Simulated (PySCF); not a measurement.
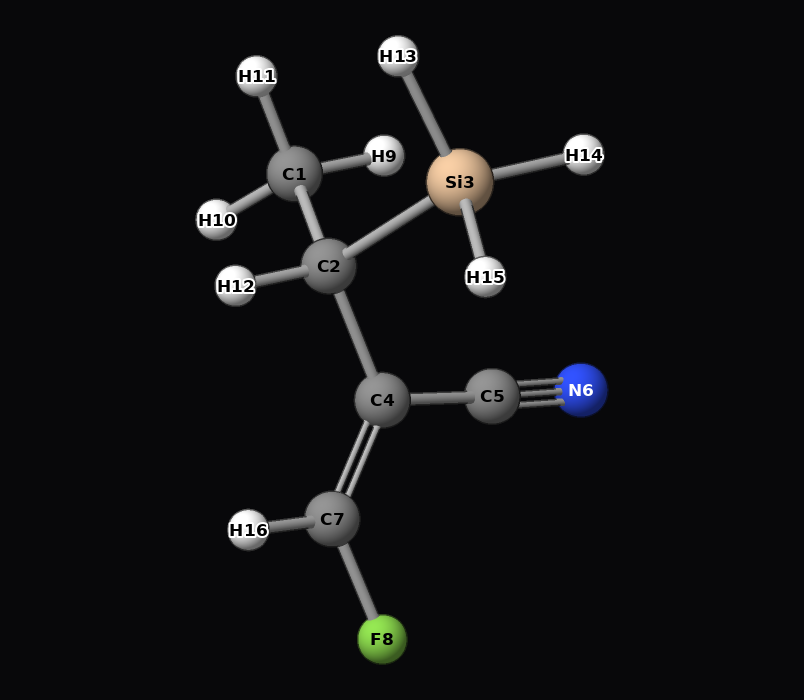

The questions are on ESP-fitted charges. The geometry was computed by an optimisation with GFN2-xTB. No frequency run is at hand to confirm it as a minimum. Level of theory: PBE0/pcSseg-1, gas phase (PySCF 2.14.0).

**Which atom carries the highest charge (most positive or least negative)?**

C5 (0.54 e).

**And the lowest?**

N6 (−0.49 e).

List the ESP-fitted charges.

```json
{"atom": "C1", "value (e)": "−0.45"}
{"atom": "C2", "value (e)": "0.00"}
{"atom": "Si3", "value (e)": "0.29"}
{"atom": "C4", "value (e)": "−0.33"}
{"atom": "C5", "value (e)": "0.54"}
{"atom": "N6", "value (e)": "−0.49"}
{"atom": "C7", "value (e)": "0.13"}
{"atom": "F8", "value (e)": "−0.14"}
{"atom": "H9", "value (e)": "0.15"}
{"atom": "H10", "value (e)": "0.14"}
{"atom": "H11", "value (e)": "0.13"}
{"atom": "H12", "value (e)": "0.10"}
{"atom": "H13", "value (e)": "−0.07"}
{"atom": "H14", "value (e)": "−0.04"}
{"atom": "H15", "value (e)": "−0.08"}
{"atom": "H16", "value (e)": "0.14"}
```

The geometry is semi-empirical. Around Si such bond lengths and angles can be off by a tenth of an ångström or more and by several degrees, and values that hang on the shape move with them.

The PBE0/pcSseg-1 NMR shielding run behind this (16 atoms in its input) took 30 s (wall time) on one thread of Arm Neoverse V1, with a peak memory of 0.88 GiB. The host was shared, so the time is rough.
